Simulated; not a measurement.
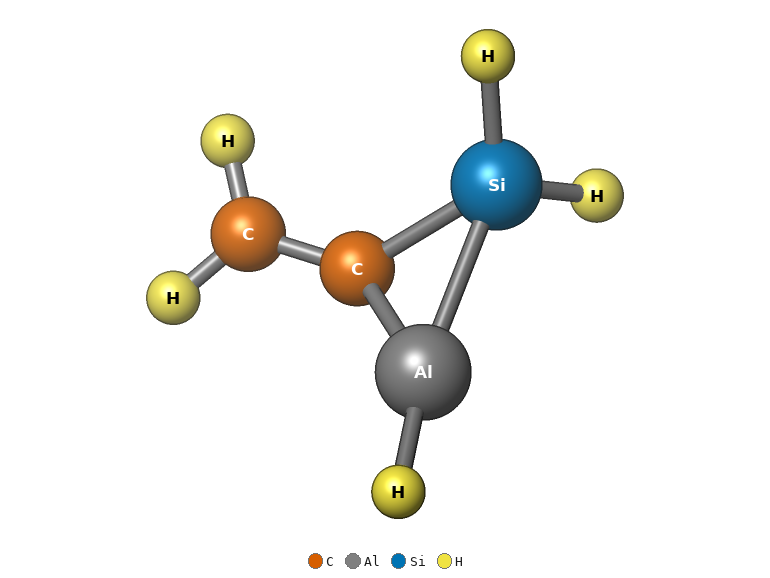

The computed structure is the end point of a PBE0-D4/def2-TZVP optimisation. No frequency run is at hand to confirm it as a minimum. Level of theory: RKS PBE-D4/def2-TZVPP.

What does the calculation give?

The species is C2H5AlSi.
- dispersion correction: −19.2 kJ/mol

Timing: the PBE-D4/def2-TZVPP run behind this (9 atoms in its input) took 2.8 s on 2 threads of Arm Neoverse V1. The host was shared, and the program was a development build.
